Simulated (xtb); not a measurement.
Geometry relaxation, with input and output: CH$_{3}$AlOS (part 3 of 4)

The same run, continued: CH$_{3}$AlOS; GFN0-xTB (xtb 6.7.1). 

Geometry of the input (Å):
```
O  1.1374  0.1225  0.4265
C  0.9533  -1.0235  -0.1024
S  -0.5056  -1.4459  -0.7647
Al -0.5324  0.7908  0.1380
H  1.6610  -1.6233  -0.1093
H  -1.3687  0.7327  1.4204
H  -0.5344  1.7436  -1.0616
```

### Output, continued
```
         #    Occupation            Energy/Eh            Energy/eV
      -------------------------------------------------------------
         1        2.0000           -0.7537554             -20.5107
         2        2.0000           -0.6900357             -18.7768
         3        2.0000           -0.5916230             -16.0989
         4        2.0000           -0.5319633             -14.4755
         5        2.0000           -0.5223807             -14.2147
         6        2.0000           -0.5219176             -14.2021
         7        2.0000           -0.5094311             -13.8623
         8        2.0000           -0.4888161             -13.3014
         9        2.0000           -0.4301630             -11.7053
        10        2.0000           -0.4178547             -11.3704
        11        2.0000           -0.4086300             -11.1194 (HOMO)
        12                         -0.2760782              -7.5125 (LUMO)
        13                         -0.1978794              -5.3846
        14                         -0.1595950              -4.3428
        15                         -0.1524038              -4.1471
        16                         -0.1285264              -3.4974
        17                         -0.1136212              -3.0918
        18                         -0.1051762              -2.8620
        19                         -0.0889759              -2.4212
        20                         -0.0626527              -1.7049
        21                         -0.0581585              -1.5826
        22                         -0.0335154              -0.9120
       ...                                ...                  ...
        32                          2.1459420              58.3941
      -------------------------------------------------------------
                  HL-Gap            0.1325518 Eh            3.6069 eV
             Fermi-level            0.0000000 Eh            0.0000 eV

     #   Z          covCN         q      C6AA      α(0)
     1   8 O        1.609    -0.411    20.928     6.187
     2   6 C        3.471     0.169    21.636     7.014
     3  16 S        1.833    -0.092   142.306    20.113
     4  13 Al       4.043     0.290   139.944    23.036
     5   1 H        0.924     0.060     2.201     2.320
     6   1 H        0.881    -0.008     3.212     2.806
     7   1 H        0.881    -0.008     3.212     2.806

 Mol. C6AA /au·bohr⁶  :       1423.901824
 Mol. C8AA /au·bohr⁸  :      67819.446100
 Mol. α(0) /au        :         64.281381

Wiberg/Mayer (AO) data.
largest (>0.10) Wiberg bond orders for each atom

 ---------------------------------------------------------------------------
     #   Z sym  total        # sym  WBO       # sym  WBO       # sym  WBO
 ---------------------------------------------------------------------------
     1   8 O    2.555 --     2 C    1.770     4 Al   0.551     3 S    0.200
     2   6 C    3.889 --     1 O    1.770     3 S    1.107     5 H    0.951
     3  16 S    1.980 --     2 C    1.107     4 Al   0.649     1 O    0.200
     4  13 Al   3.022 --     6 H    0.874     7 H    0.874     3 S    0.649
                             1 O    0.551
     5   1 H    1.002 --     2 C    0.951
     6   1 H    0.887 --     4 Al   0.874
     7   1 H    0.887 --     4 Al   0.874
 ---------------------------------------------------------------------------

Topologies differ in total number of bonds
Writing topology from bond orders to xtbtopo.mol

MOs/occ written to file <molden.input>

 dipole moment from electron density (au)
     X       Y       Z
   2.1900  -0.7795   0.4179  total (Debye):    6.003

           -------------------------------------------------
          |                Geometry Summary                 |
           -------------------------------------------------

      molecular mass/u    :       90.0802890
   center of mass at/Å    :       -0.0193647      -0.4355922      -0.1895386
  moments of inertia/u·Å² :        0.6421970E+02   0.9922456E+02   0.1571319E+03
rotational constants/cm⁻¹ :        0.2624994E+00   0.1698937E+00   0.1072833E+00

 * 5 selected distances

     #   Z          #   Z                                           value/Å
     1   8 O        2   6 C                                       1.2119243
     2   6 C        3  16 S                                       1.7627462 (max)
     2   6 C        5   1 H                                       1.0922671 (min)
     4  13 Al       6   1 H                                       1.5496856
     4  13 Al       7   1 H                                       1.5497197

 * 4 distinct bonds (by element types)

   Z      Z             #   av. dist./Å        max./Å        min./Å
   1 H    6 C           1     1.0922671     1.0922671     1.0922671
Molecule has the following symmetry elements: (sigma)
It seems to be the Cs point group
   6 C    8 O           1     1.2119243     1.2119243     1.2119243
   1 H   13 Al          2     1.5497026     1.5497197     1.5496856
   6 C   16 S           1     1.7627462     1.7627462     1.7627462

           -------------------------------------------------
          |               Frequency Printout                |
           -------------------------------------------------
 projected vibrational frequencies (cm⁻¹)
eigval :       -0.00    -0.00     0.00     0.00     0.00     0.00
eigval :      189.93   285.40   324.22   379.52   391.03   445.38
eigval :      545.60   606.41   710.47   833.74  1191.17  1248.46
eigval :     1655.78  1702.85  3006.71
 reduced masses (amu)
   1: 19.65   2: 24.01   3: 25.61   4: 24.70   5: 18.95   6: 22.69   7:  8.58   8: 24.17
   9: 22.72  10:  8.20  11:  1.91  12:  4.16  13: 22.41  14: 13.71  15:  2.14  16:  5.16
  17:  7.01  18:  9.24  19:  2.04  20:  1.45  21:  1.73
 IR intensities (km·mol⁻¹)
   1:  0.85   2:  0.01   3:  0.35   4:  0.01   5:  0.67   6:  0.10   7: 11.92   8:  0.97
   9:  0.53  10:  1.98  11:  0.12  12:  0.78  13:  0.11  14:  3.39  15:  0.30  16:  0.01
  17:  1.47  18:  2.65  19: 13.42  20: 20.24  21:  2.72
 Raman intensities (Ä⁴*amu⁻¹)
   1:  0.00   2:  0.00   3:  0.00   4:  0.00   5:  0.00   6:  0.00   7:  0.00   8:  0.00
   9:  0.00  10:  0.00  11:  0.00  12:  0.00  13:  0.00  14:  0.00  15:  0.00  16:  0.00
  17:  0.00  18:  0.00  19:  0.00  20:  0.00  21:  0.00
 output can be read by thermo (or use thermo option).
 writing <g98.out> molden fake output.
 recommended (thermochemical) frequency scaling factor: 1.0
           -------------------------------------------------
          |             Thermodynamic Functions             |
           -------------------------------------------------

cs  symmetry found (for desy threshold:  0.10E+00) used in thermo

          ...................................................
          :                      SETUP                      :
          :.................................................:
          :  # frequencies                          15      :
          :  # imaginary freq.                       0      :
          :  linear?                             false      :
          :  only rotor calc.                    false      :
          :  symmetry                               cs      :
          :  rotational number                       1      :
          :  scaling factor                  1.0000000      :
          :  rotor cutoff                   50.0000000 cm⁻¹ :
          :  imag. cutoff                  -20.0000000 cm⁻¹ :
          :.................................................:

    mode    ω/cm⁻¹     T·S(HO)/kcal·mol⁻¹    T·S(FR)/kcal·mol⁻¹   T·S(vib)
   ------------------------------------------------------------------------
       1    189.93    -0.66442 ( 99.52%)    -0.66092 (  0.48%)    -0.66440
       2    285.40    -0.44756 ( 99.91%)    -0.54038 (  0.09%)    -0.44764
   ------------------------------------------------------------------------

   temp. (K)  partition function   enthalpy   heat capacity  entropy
                                   cal/mol     cal/K/mol   cal/K/mol   J/K/mol
 298.15  VIB   5.40                 1810.056     13.590      9.422
         ROT  0.764E+05              888.752      2.981     25.326
         INT  0.413E+06             2698.808     16.571     34.748
         TR   0.827E+27             1481.254      4.968     39.389
         TOT                        4180.0623    21.5388    74.1369   310.1887

       T/K    H(0)-H(T)+PV         H(T)/Eh          T*S/Eh         G(T)/Eh
   ------------------------------------------------------------------------
    298.15    0.666135E-02    0.374546E-01    0.352248E-01    0.222973E-02
   ------------------------------------------------------------------------

         :::::::::::::::::::::::::::::::::::::::::::::::::::::
         ::                  THERMODYNAMIC                  ::
         :::::::::::::::::::::::::::::::::::::::::::::::::::::
         :: total free energy         -11.699859302531 Eh   ::
         ::.................................................::
         :: total energy              -11.702089029922 Eh   ::
         :: zero point energy           0.030793199187 Eh   ::
         :: G(RRHO) w/o ZPVE           -0.028563471796 Eh   ::
         :: G(RRHO) contrib.            0.002229727391 Eh   ::
         :::::::::::::::::::::::::::::::::::::::::::::::::::::

optimized geometry written to: xtbopt.gen

           -------------------------------------------------
          | TOTAL ENERGY              -11.702089029922 Eh   |
          | TOTAL ENTHALPY            -11.664634477399 Eh   |
          | TOTAL FREE ENERGY         -11.699859302531 Eh   |
          | GRADIENT NORM               0.000025257872 Eh/α |
          | HOMO-LUMO GAP               3.606917011560 eV   |
           -------------------------------------------------

------------------------------------------------------------------------
 unit  open   action     filename
   10 false : read       detailed.inp
   10 false : read       geo.gen
   10 false : read       detailed.inp
   10 false : read       [file]
   10 false : written    xtbopt.log
   11 false : created    .xtboptok
   10 false : written    hessian
   10 false : written    charges
   10 false : written    wbo
   10 false : written    xtbtopo.mol
   10 false : written    molden.input
   10 false : written    vibspectrum
   10  true : written    g98.out
   11 false : written    xtbopt.gen
   11 false : written    xtbrestart

------------------------------------------------------------------------
------------------------------------------------------------------------
 total:
 *  cpu-time:     0 d,  0 h,  0 min,  0.139 sec
 * ratio c/w:     1.000 speedup
 SCF:
 *  cpu-time:     0 d,  0 h,  0 min,  0.003 sec
 * ratio c/w:     1.000 speedup
 ANC optimizer:
 *  cpu-time:     0 d,  0 h,  0 min,  0.037 sec
 * ratio c/w:     1.000 speedup
 analytical hessian:
 *  cpu-time:     0 d,  0 h,  0 min,  0.086 sec
 * ratio c/w:     1.000 speedup
```

### File vibspectrum
```
$vibrational spectrum
#  mode     symmetry     wave number   IR intensity    selection rules
#                         cm**(-1)      (km*mol⁻¹)        IR
     1                      -0.00         0.00000          -
     2                      -0.00         0.00000          -
     3                       0.00         0.00000          -
     4                       0.00         0.00000          -
     5                       0.00         0.00000          -
     6                       0.00         0.00000          -
     7        a            189.93        11.92408         YES
     8        a            285.40         0.97429         YES
     9        a            324.22         0.53103         YES
    10        a            379.52         1.98353         YES
    11        a            391.03         0.11789         YES
    12        a            445.38         0.78227         YES
    13        a            545.60         0.10714         YES
    14        a            606.41         3.38999         YES
    15        a            710.47         0.29998         YES
    16        a            833.74         0.01420         YES
    17        a           1191.17         1.47391         YES
    18        a           1248.46         2.64811         YES
    19        a           1655.78        13.41994         YES
    20        a           1702.85        20.23636         YES
    21        a           3006.71         2.71704         YES
$end
```

### Standard error
```
normal termination of xtb
```

### Trajectory as extended XYZ (Å, eV, eV/Å), 16 frames, from step=0 to step=15
```
7
Properties=species:S:1:pos:R:3 step=0 energy=-317.51209
O     1.1374    0.1225    0.4265
C     0.9533   -1.0235   -0.1024
S    -0.5056   -1.4459   -0.7647
Al   -0.5324    0.7908    0.1380
H     1.6610   -1.6233   -0.1093
H    -1.3687    0.7327    1.4204
H    -0.5344    1.7436   -1.0616
7
Properties=species:S:1:pos:R:3 step=1 energy=-318.25844
O     1.1369    0.1293    0.4292
C     0.9478   -1.0100   -0.0989
S    -0.5319   -1.4294   -0.7667
Al   -0.5387    0.7496    0.1191
H     1.7546   -1.7014   -0.1096
H    -1.3866    0.7855    1.3994
H    -0.5716    1.7732   -1.0256
7
Properties=species:S:1:pos:R:3 step=2 energy=-318.37955
O     1.1457    0.1008    0.4204
C     0.9762   -1.0329   -0.0984
S    -0.5091   -1.4696   -0.7754
Al   -0.5462    0.6609    0.0804
H     1.8026   -1.7329   -0.1064
H    -1.4133    0.9198    1.3558
H    -0.6454    1.8509   -0.9294
7
Properties=species:S:1:pos:R:3 step=3 energy=-318.40161
O     1.1759    0.0867    0.4250
C     0.9889   -1.0286   -0.0929
S    -0.5240   -1.4378   -0.7672
Al   -0.5150    0.6456    0.0847
H     1.8119   -1.7550   -0.1121
H    -1.4350    0.9427    1.3097
H    -0.6923    1.8433   -0.9002
7
Properties=species:S:1:pos:R:3 step=4 energy=-318.41343
O     1.1596    0.0884    0.4199
C     0.9896   -1.0243   -0.0899
S    -0.5227   -1.4607   -0.7766
Al   -0.5345    0.6358    0.0741
H     1.8178   -1.7486   -0.1078
H    -1.4187    0.9555    1.3123
H    -0.6806    1.8506   -0.8850
7
Properties=species:S:1:pos:R:3 step=5 energy=-318.42232
O     1.1481    0.0919    0.4185
C     0.9924   -1.0102   -0.0866
S    -0.5322   -1.4665   -0.7802
Al   -0.5473    0.6375    0.0703
H     1.8147   -1.7425   -0.1054
H    -1.4023    0.9449    1.3146
H    -0.6629    1.8416   -0.8842
7
Properties=species:S:1:pos:R:3 step=6 energy=-318.42579
O     1.1451    0.0934    0.4152
C     0.9960   -1.0087   -0.0746
S    -0.5332   -1.4676   -0.7873
Al   -0.5553    0.6304    0.0653
H     1.8142   -1.7413   -0.1078
H    -1.3973    0.9479    1.3191
H    -0.6591    1.8430   -0.8830
7
Properties=species:S:1:pos:R:3 step=7 energy=-318.42800
O     1.1437    0.0926    0.4187
C     1.0126   -0.9978   -0.0814
S    -0.5399   -1.4719   -0.7801
Al   -0.5621    0.6222    0.0584
H     1.8087   -1.7458   -0.1070
H    -1.3981    0.9473    1.3226
H    -0.6543    1.8503   -0.8843
7
Properties=species:S:1:pos:R:3 step=8 energy=-318.42987
O     1.1525    0.0939    0.4199
C     1.0105   -1.0018   -0.0742
S    -0.5397   -1.4601   -0.7826
Al   -0.5523    0.6310    0.0662
H     1.8051   -1.7492   -0.1116
H    -1.4047    0.9404    1.3223
H    -0.6609    1.8426   -0.8929
7
Properties=species:S:1:pos:R:3 step=9 energy=-318.43000
O     1.1554    0.0941    0.4205
C     1.0112   -1.0034   -0.0741
S    -0.5385   -1.4589   -0.7807
Al   -0.5501    0.6311    0.0666
H     1.8051   -1.7522   -0.1132
H    -1.4078    0.9418    1.3201
H    -0.6647    1.8443   -0.8923
7
Properties=species:S:1:pos:R:3 step=10 energy=-318.43004
O     1.1551    0.0943    0.4212
C     1.0119   -1.0026   -0.0744
S    -0.5379   -1.4588   -0.7812
Al   -0.5510    0.6313    0.0668
H     1.8044   -1.7530   -0.1137
H    -1.4078    0.9423    1.3207
H    -0.6642    1.8433   -0.8925
7
Properties=species:S:1:pos:R:3 step=11 energy=-318.43006
O     1.1551    0.0948    0.4208
C     1.0119   -1.0022   -0.0738
S    -0.5374   -1.4597   -0.7798
Al   -0.5519    0.6315    0.0659
H     1.8038   -1.7535   -0.1141
H    -1.4071    0.9413    1.3201
H    -0.6639    1.8446   -0.8921
7
Properties=species:S:1:pos:R:3 step=12 energy=-318.43006
O     1.1553    0.0946    0.4212
C     1.0119   -1.0022   -0.0740
S    -0.5368   -1.4592   -0.7810
Al   -0.5520    0.6312    0.0664
H     1.8038   -1.7536   -0.1142
H    -1.4075    0.9425    1.3207
H    -0.6641    1.8435   -0.8922
7
Properties=species:S:1:pos:R:3 step=13 energy=-318.43006
O     1.1556    0.0945    0.4212
C     1.0119   -1.0022   -0.0741
S    -0.5371   -1.4591   -0.7807
Al   -0.5518    0.6314    0.0664
H     1.8037   -1.7535   -0.1142
H    -1.4076    0.9421    1.3206
H    -0.6641    1.8437   -0.8923
7
Properties=species:S:1:pos:R:3 step=14 energy=-318.43006
O     1.1557    0.0945    0.4212
C     1.0119   -1.0022   -0.0740
S    -0.5371   -1.4592   -0.7805
Al   -0.5520    0.6313    0.0663
H     1.8037   -1.7535   -0.1142
H    -1.4075    0.9420    1.3205
H    -0.6641    1.8439   -0.8923
7
Properties=species:S:1:pos:R:3 step=15 energy=-318.43006
O     1.1558    0.0945    0.4212
C     1.0119   -1.0022   -0.0740
S    -0.5371   -1.4591   -0.7805
Al   -0.5522    0.6313    0.0662
H     1.8037   -1.7535   -0.1142
H    -1.4075    0.9420    1.3205
H    -0.6641    1.8439   -0.8923
```

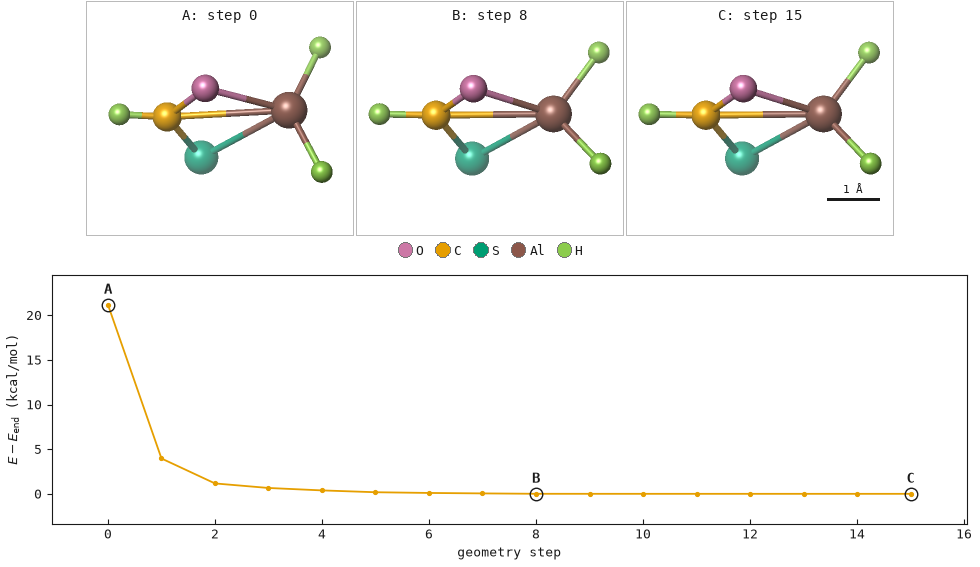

Figure 1. Frames of the relaxation (ball-and-stick view, seen at a tilt) above the curves, on which the letters mark them (steps are counted from 0).
